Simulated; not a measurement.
GdSe2: single-point calculation

System: GdSe2 (Fm-3m, 3 atoms in the cell).
Method: DFT, PBE, plane waves, PAW, Ueff = 6 eV on Gd f.

The structure was built on a prototype by a generator; it need not be a known phase. The run did not end well. Figures and captions count atoms from 1; the log counts them from 0 in places.

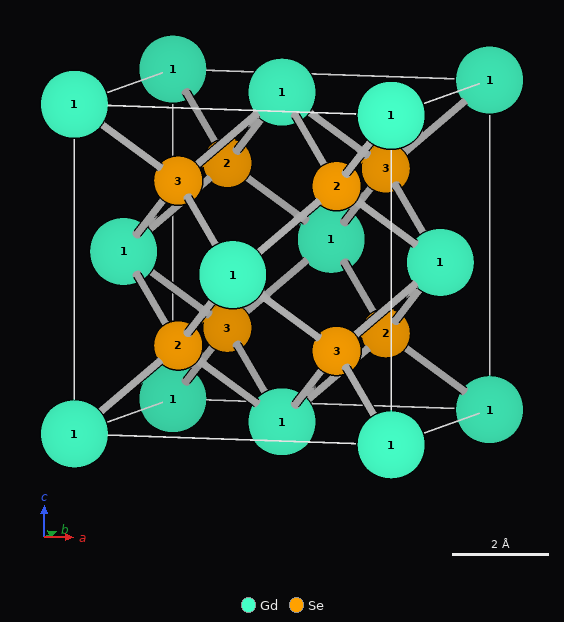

*The structure as given in the input (ball-and-stick view of the cell 4 times as large as that of the calculation, set on its symmetry axes, seen slightly off an axis; atoms are numbered from 1 in the order of the input). An atom can appear more than once, as a periodic image.*

### The input
```yaml
crystal:
  lattice:
    - [0.0, 3.4625532447, 3.4625532447]
    - [3.4625532447, 0.0, 3.4625532447]
    - [3.4625532447, 3.4625532447, 0.0]
  atoms:
    - { symbol: Gd, position: [0.0, 0.0, 0.0], spin: 7.0 }
    - { symbol: Se, position: [0.25, 0.25, 0.25] }
    - { symbol: Se, position: [0.75, 0.75, 0.75] }
  symmetry: { detect: false }
basis:
  ecutwfc: 420
  ecutrho_ratio: 4
kpoints:
  mp_grid: { grid: [8, 8, 8] }
hamiltonian:
  xc: pbe
  hubbard: { sites: [{ species: Gd, l: f, u_eff: 6.0 }] }
scf:
  occupations: { method: gaussian, width: 0.05 }
  eigensolver: { kind: davidson }
output:
  forces: true
  stress: true
  write_density: true
  write_potential: true
  elf: true
  volumetric_format: npy
magnetization:
  spin_polarized: true
```

Command:
```bash
dft run input.yaml --threads 2 --pin off --max-ram 2662MiB --backend cpu --events-out ev --progress --plain --runs-dir out
```

### Output
```
Gd: projections on atomic orbitals take those of the free atom [Kr 4d10] 4f7 5s2 5p6 5d1 6s2, of charge +0.00 (hamiltonian.pseudopotentials.projection_atoms); the dataset's partial waves leave at most 2.5e-4 of an orbital's norm unspanned inside its sphere
Se: projections on atomic orbitals take those of the free atom [Ar] 3d10 4s2 4p4, of charge +0.00 (hamiltonian.pseudopotentials.projection_atoms); the dataset's partial waves leave at most 2.3e-6 of an orbital's norm unspanned inside its sphere
Engine: dft, aarch64-unknown-linux-gnu
Pseudopotentials: kind: paw
Pseudopotential: Gd, paw, valence charge 18, recommended cutoff 420 eV (normal), Gd.paw
Pseudopotential: Se, paw, valence charge 16, recommended cutoff 420 eV (normal), Se.paw
Functional definition: PBE
  parameter kappa = 0.804
  parameter beta = 0.06672455060314922
  exchange = pbe_x(kappa = kappa, mu = beta*pi^2/3)
  correlation = pbe_c(beta = beta)
davidson cushion auto → off  (block headroom 6 ≥ Hubbard manifold empty extent 4; pin scf.eigensolver.cushion to override)
Crystal: 3 atoms, lattice volume = 83.027 Å³
Basis set: ecut = 420 eV, 1639 PW (Γ), exchange–correlation on 72×72×72 points (8 copies of the dense FFT grid, shifted against one another)
Bands: 35, of which v1, the nominal top of the filled ones, is band 25 counted from 1 (24 counted from 0)
Symmetry: 1 space group operations
k-points: 260 of 512 (time reversal used)
Non-local potential: Gd, projectors of the file, l = 0: 3, l = 1: 2, l = 2: 2, l = 3: 3
Non-local potential: Se, projectors of the file, l = 0: 2, l = 1: 2, l = 2: 3, l = 3: 1
PAW form: soft (Blöchl's): semilocal exchange-correlation on the pseudo side does not see the compensation charge
PAW one-centre angular grid: Gd, 590 points (default); XC on 64 Gauss nodes
PAW one-centre angular grid: Se, 590 points (default); XC on 64 Gauss nodes
Initial density: superposition of atomic densities (chi_scale 0.1, normalization cell, long waves kept (reshape's long-wave potential 0.00 eV rms))
Starting moments: Σ|m| = 7 μB on 1 of 3 sites
Initial wavefunctions: pseudopotential atomic-orbital guess
Functional: x = pbe(κ = 0.804, μ = 0.2195149727645171), c = pbe(β = 0.06672455060314922)
iter 1 solved again at ethr=1.66e-2 eV; its pass at ethr=1.00e-1 eV (dr2=8.29e0 eV) is discarded
SCF iter   1: F=—  HF=-20275.786617 eV  |F-HF|=—  |Δ(HF+E_count)|=         —  Δρ=4.24e-2 (↑4.24e-2 ↓2.90e-2)  dr2=8.46e0  dr2_m=1.10e-1  M=6.765 μB ∫|m|=7.113 μB  β_m=0.30  ethr=1.66e-2  ⟨swp⟩=3.2  Hψ=81894  notcnv=0
Mixer restart at iter 1: flushing history
preconditioner: auto → Kerker (q_TF=auto, 2.507 Å⁻¹)  [metal: Δε(μ)=0.021 eV  Ē_g=8.823 eV  σ=0.050 eV  W_gap=0.24  n_scr=14 (ndim 8)  ℏωp=19.1 eV  f_vac=0.052  D(μ)=4.43/eV (n_scr^D=50)]
spin=Collinear: Kerker preconditioning applied to the charge; magnetization (m = ρ↑ − ρ↓) channel mixes plain (no charge-response kernel on spin).
SCF iter   2: F=—  HF=-20274.443022 eV  |F-HF|=—  |Δ(HF+E_count)|=    1.34e0  Δρ=2.88e-2 (↑2.88e-2 ↓2.00e-2)  dr2=3.16e0  dr2_m=1.23e-1  M=6.767 μB ∫|m|=7.147 μB  β_m=0.51  ethr=1.66e-2  ⟨swp⟩=2.8  Hψ=37422  notcnv=0  defer=44
iter 3 solved again at ethr=3.81e-4 eV; its pass at ethr=6.32e-3 eV (dr2=1.90e-1 eV) is discarded
SCF iter   3: F=—  HF=-20273.790368 eV  |F-HF|=—  |Δ(HF+E_count)|=   6.53e-1  Δρ=1.26e-2 (↑7.48e-3 ↓1.26e-2)  dr2=1.94e-1  dr2_m=3.78e-2  M=6.837 μB ∫|m|=7.211 μB  β_m=0.68  ethr=3.81e-4  ⟨swp⟩=3.3  Hψ=83932  notcnv=0  defer=26
SCF iter   4: F=—  HF=-20274.128291 eV  |F-HF|=—  |Δ(HF+E_count)|=         —  Δρ=7.06e-3 (↑2.68e-3 ↓7.06e-3)  dr2=5.12e-2  dr2_m=1.08e-2  M=6.912 μB ∫|m|=7.258 μB  β_m=0.68  ethr=3.81e-4  ⟨swp⟩=3.7  Hψ=44129  notcnv=0  defer=164
Mixer restart at iter 4: flushing history
SCF iter   5: F=—  HF=-20274.189647 eV  |F-HF|=—  |Δ(HF+E_count)|=   6.14e-2  Δρ=3.90e-3 (↑1.68e-3 ↓3.90e-3)  dr2=2.74e-2  dr2_m=2.16e-3  M=6.934 μB ∫|m|=7.262 μB  β_m=0.84  ethr=1.02e-4  ⟨swp⟩=2.6  Hψ=36561  notcnv=0  defer=43
SCF iter   6: F=—  HF=-20274.205240 eV  |F-HF|=—  |Δ(HF+E_count)|=   1.56e-2  Δρ=9.56e-4 (↑9.56e-4 ↓7.74e-4)  dr2=4.65e-3  dr2_m=3.35e-5  M=6.953 μB ∫|m|=7.264 μB  β_m=0.76  ethr=5.47e-5  ⟨swp⟩=3.8  Hψ=48597  notcnv=0  defer=68
SCF iter   7: F=—  HF=-20274.205437 eV  |F-HF|=—  |Δ(HF+E_count)|=   1.97e-4  Δρ=5.93e-4 (↑5.41e-4 ↓5.93e-4)  dr2=2.45e-3  dr2_m=2.40e-5  M=6.954 μB ∫|m|=7.262 μB  β_m=0.88  ethr=9.30e-6  ⟨swp⟩=3.5  Hψ=43632  notcnv=0  defer=1
```

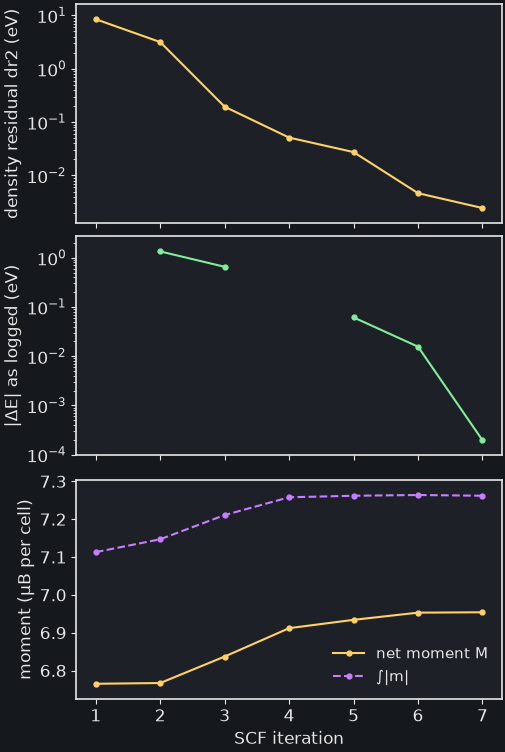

*Convergence of the self-consistent field: density residual dr2, size of the energy change and magnetic moment against the SCF iteration.*

The run ended after 7 iterations. The net moment goes from 6.8 to 7.0 μB per cell.

```
Error: SIGTERM received: cancelled by the caller after 7 completed SCF iterations
```

### Outcome

```json
{"quantity": "outcome", "value": "stopped at the time limit"}
{"quantity": "space group (tolerance 0.01 Å)", "value": "Fm-3m (225)"}
{"quantity": "hardware", "value": "2 threads of Arm Neoverse V2, 24 GiB of memory available, shared host"}
{"quantity": "wall time", "value": "83 s (CPU time 2.7 min)"}
{"quantity": "peak memory", "value": "1.1 GiB"}
```

Settings chosen away from the usual ones: scf.eigensolver.kind = "davidson", crystal.symmetry = {"detect": false}. The run was cut off by its time limit, so the output is incomplete. Warnings of the run: cancelled by the caller after 7 completed SCF iterations.
